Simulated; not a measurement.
**C2H2ClNS: small, medium and large basis sets**

How large a basis does C2H2ClNS need? Two functionals are run in growing sets.

The runs use an electronic-structure code, Gaussian basis; one geometry, several basis sets.

Levels to be run: PBE0-D4/def2-SVP; ωB97M-V/def2-SVP; PBE0-D4/def2-QZVPP; ωB97M-V/def2-QZVPP; the functionals' def2-TZVPP values are taken from earlier runs.

## (1) Structure used throughout

An earlier PBE0-D4 in a triple-zeta def2 set relaxation fixed the geometry.

7 atoms, charge 0, spin multiplicity 1.

Atoms are counted from 1 here; the program's logs count them from 0.

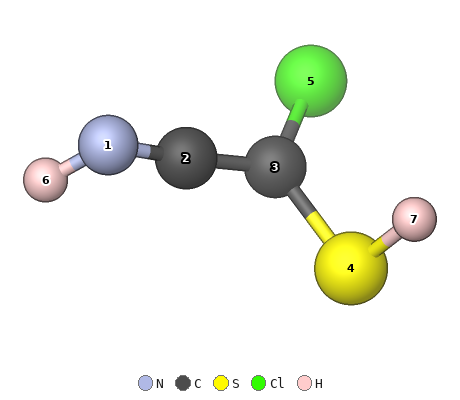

The geometry (nitrogen light blue, carbon dark grey, sulfur yellow, chlorine green, hydrogen pink); atoms are numbered from 1 in the order of the file.

## (2) PBE0-D4 in def2-SVP

The input, in.yaml:

```yaml
crystal:
  periodic: [false, false, false]
  atoms:
    - {symbol: N, position_ang: [-0.447881, -0.511302, 1.831782]}
    - {symbol: C, position_ang: [-0.117505, -0.046791, 0.761460]}
    - {symbol: C, position_ang: [0.320685, 0.347129, -0.412099]}
    - {symbol: S, position_ang: [-0.521237, -0.156179, -1.849530]}
    - {symbol: Cl, position_ang: [1.665767, 1.441415, -0.478553]}
    - {symbol: H, position_ang: [-1.181885, -0.030262, 2.347915]}
    - {symbol: H, position_ang: [0.343254, -1.112110, -2.246676]}
basis:
  gaussian: {orbitals: def2-SVP}
hamiltonian: {xc: pbe0, dispersion: d4}
output: {orbitals: {seedname: orbitals}}
```

On the command line:

```sh
dft run in.yaml --threads 2 --pin off --events-out ev --progress --plain --max-ram 4352MiB
```

The runs that follow: ωB97M-V in def2-SVP; PBE0-D4 in def2-QZVPP; ωB97M-V in def2-QZVPP.

Q: Predict the results of all the runs planned. Wanted: PBE0-D4: double and triple zeta above quadruple; ωB97M-V: double and triple zeta above quadruple.

As calculated:

| quantity | value |
| --- | --- |
| PBE0-D4: double and triple zeta above quadruple | 13.11, 0.89 eV |
| ωB97M-V: double and triple zeta above quadruple | 13.12, 0.84 eV |

In words: For PBE0-D4 the step from double to triple zeta gains 12.22 eV and the next only 0.89 eV. Total energies overstate the basis error of differences, where much of it tends to cancel.

Wall time of the runs with 7 atoms in the input: PBE0-D4/def2-SVP single point, 1.4 s; PBE0-D4/def2-TZVPP single point, 4 s; wB97M-V/def2-SVP single point, 6.5 s; PBE0-D4/def2-QZVPP single point, 10 s; wB97M-V/def2-TZVPP single point, 15 s; wB97M-V/def2-QZVPP single point, 23 s. They ran on 2 threads of Arm Neoverse V1. This isn't a like-for-like benchmark. The hosts were shared with other jobs. The program was a development build.
